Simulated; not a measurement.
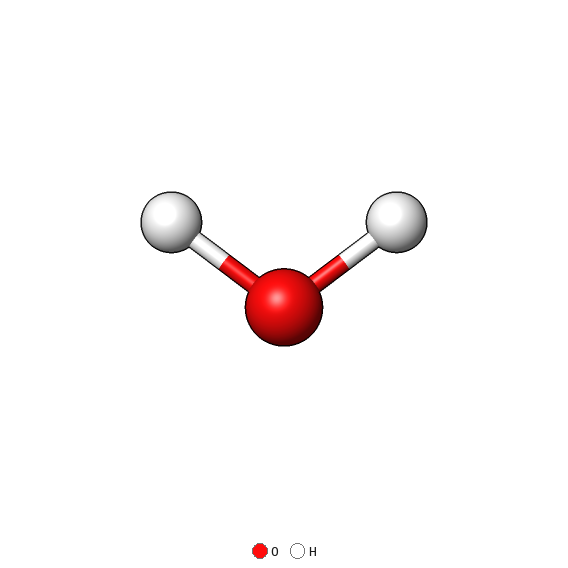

Sticks follow a distance rule. Harmonic vibrations computed with RKS PBE0-D4/def2-TZVP at a stationary point of the same level.

**How many imaginary frequencies does it have?**

A minimum: no imaginary frequency, and the lowest mode lies at 1623 cm⁻¹.

**List the wavenumbers.**

3 modes: 1623, 3852, 3959 cm⁻¹.

Timing: the PBE0-D4/def2-TZVP vibrational analysis behind this (3 atoms in its input) took 0.5 s on 8 threads of Arm Neoverse V1. The host was shared, so the time is rough. The program was a development build.
